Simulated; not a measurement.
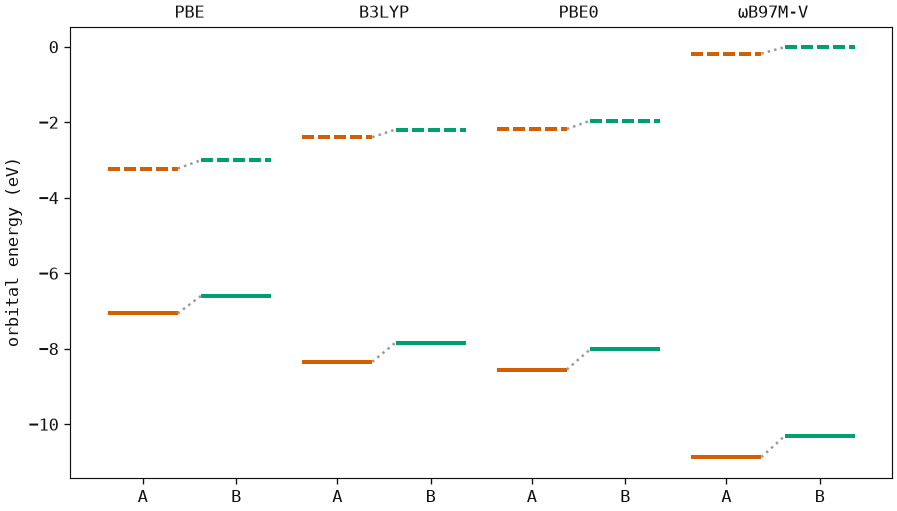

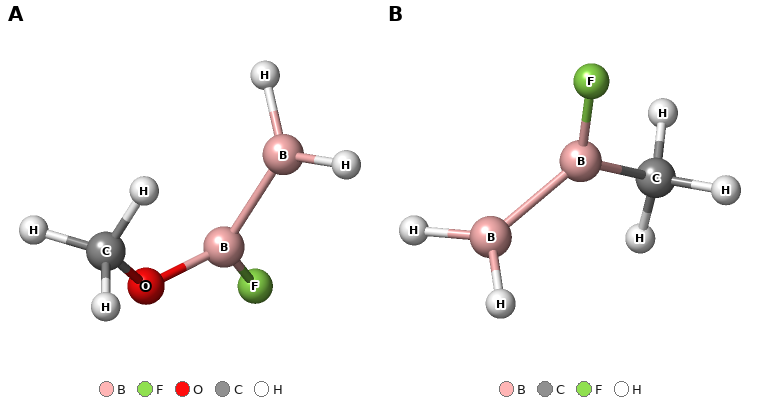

One change: A, CH₅B₂FO (SMILES BB(F)OC), becomes B, CH₅B₂F (SMILES BB(C)F). CH₃O (bound through O) on B is replaced by CH₃. HOMO (solid) and LUMO (dashed) computed in def2-TZVPP at PBE0-D4/def2-TZVP geometries, both minima by their frequencies, gas phase.

> What does the change do to HOMO and LUMO?

PBE: the HOMO rises by 0.47 eV, the LUMO rises by 0.22 eV, and the separation goes from 3.84 to 3.59 eV. B3LYP: the HOMO rises by 0.51 eV, the LUMO rises by 0.20 eV, and the separation goes from 5.95 to 5.64 eV. PBE0: the HOMO rises by 0.53 eV, the LUMO rises by 0.22 eV, and the separation goes from 6.37 to 6.06 eV. ωB97M-V: the HOMO rises by 0.56 eV, the LUMO rises by 0.17 eV, and the separation goes from 10.69 to 10.30 eV.

> Do the functionals agree on the effect?

They agree on the direction for both levels; the HOMO shift lies between 0.47 and 0.56 eV and the LUMO shift between 0.17 and 0.22 eV, while the separations themselves differ by up to 6.9 eV between functionals.

Note: one conformer of each flexible molecule.
